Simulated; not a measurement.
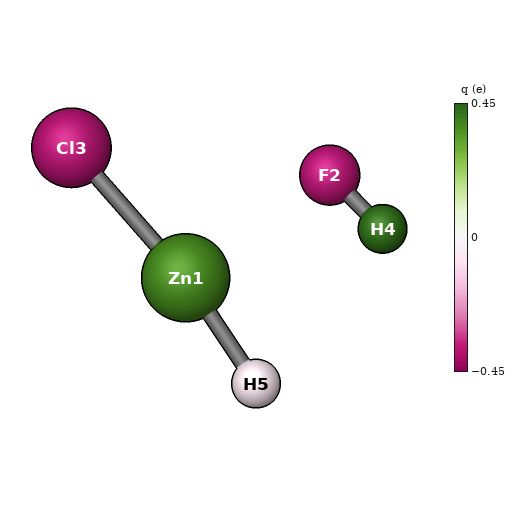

Atoms are coloured by their Mulliken charges. The geometry was computed by an optimisation with PBE0-D4/def2-TZVP. Level of theory: RKS PBE0-D4/def2-TZVP.

> Which atom carries the highest charge (most positive or least negative)?

H4 (0.42 e).

> And the lowest?

F2, Cl3 (−0.37 e).

List the Mulliken charges.

```json
{"atom": "Zn1", "value (e)": "0.37"}
{"atom": "F2", "value (e)": "−0.37"}
{"atom": "Cl3", "value (e)": "−0.37"}
{"atom": "H4", "value (e)": "0.42"}
{"atom": "H5", "value (e)": "−0.05"}
```

Mulliken values depend strongly on the basis set and can even reverse the polarity of a bond.

The PBE0-D4/def2-TZVP run behind this (5 atoms in its input) took 20 s on 4 threads of Arm Neoverse V2. The host was shared, and the program was a development build.
